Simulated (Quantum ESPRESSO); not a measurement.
# Energy and gap at +3 % biaxial strain: honeycomb InSb, 1 layer

Method. Quantum ESPRESSO 7.5 driven by ASE, PBE, GBRV ultrasoft, ESM (bc1); atomic heights clamped; cell area 18.922 Å² at zero strain.

| strain (%) | energy (meV a cell) | gap on the mesh (eV) |
| --- | --- | --- |
| −3 | 56.68 | 0.972 |
| −1.5 | 13.61 | 0.826 |
| 0 | 0.00 | 0.697 |
| +1.5 | 11.68 | 0.566 |

To predict: What are energy and gap at +3 %, and how stiff is the sheet?

By hand: About zero, E'' = (13.61 + 11.68 − 2 × 0.00)/1.5² = 11.24 meV per %² and E' = (11.68 − 13.61)/3 = −0.64 meV per %. With E = A K ε², where K = (C11 + C22)/2 + C12 (C11 + C12 for a hexagonal sheet), K = 11.24 × 10/(2 × 18.922) × 16.02 = 48 N/m. The parabola gives E(+3 %) = 0.00 + 3 × (−0.64) + 4.5 × 11.24 = 48.6 meV. Continuing the last slope, the gap is 2 × 0.566 − 0.697 = 0.435 eV.

What the calculation gave: E = 44.6 meV and the gap 0.415 eV. The parabola misses by +4.0 meV, too high, since bonds soften under tension. The gap's line misses by +0.020 eV.

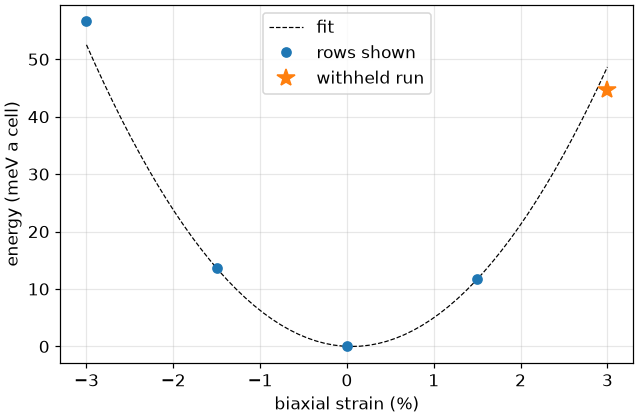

The rows shown, the fit and the withheld run.

**Limits.** Clamped heights stiffen sheets with several planes. Semilocal gap, no spin-orbit coupling.

Cost of the run (Quantum ESPRESSO, whole script of 5 runs, PBE, InSb, k-mesh 12×12×1, cutoff 40 Ry): 9 min of wall time on 2 MPI ranks of Arm Neoverse N1, shared host.
